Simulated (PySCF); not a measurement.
```xyz
6
charge 0, multiplicity 1
N     2.1448    0.2407   -0.0360
C     1.0060    0.1054   -0.0203
C    -0.4649   -0.0057   -0.0020
F    -0.8789   -0.6936   -1.0806
F    -0.8548   -0.6623    1.1050
H    -0.9283    0.9857   -0.0109
```

Describe the molecule in this file.

It has 6 atoms: 2 carbon, 1 hydrogen, 2 fluorine and 1 nitrogen (C₂HF₂N). Its SMILES string is `N#CC(F)F`. It has no ring. Among its groups: nitrile, C–F bond. The point group is Cs. Coordination: 1 C linear; 1 C tetrahedral.

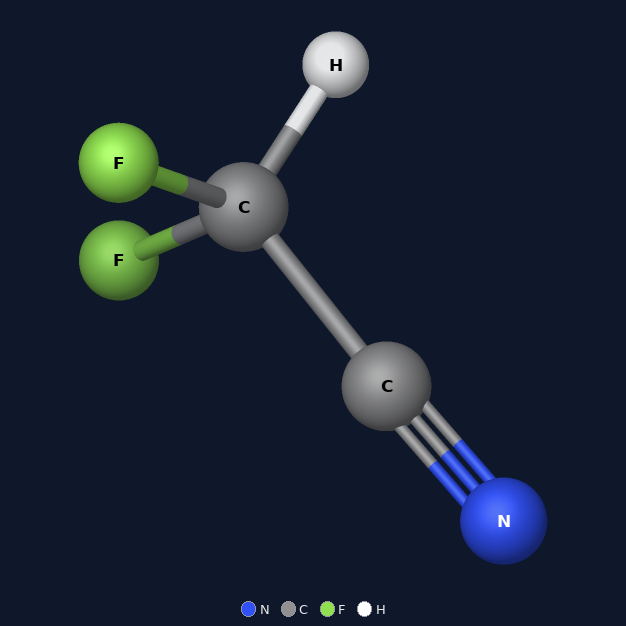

Source: calculation with PySCF.

The WP04/pcSseg-2 NMR shielding run behind this (6 atoms in its input) took 18 s of wall time on one thread of Arm Neoverse N1, with a peak memory of 0.75 GiB. The host was shared, so the time is rough.
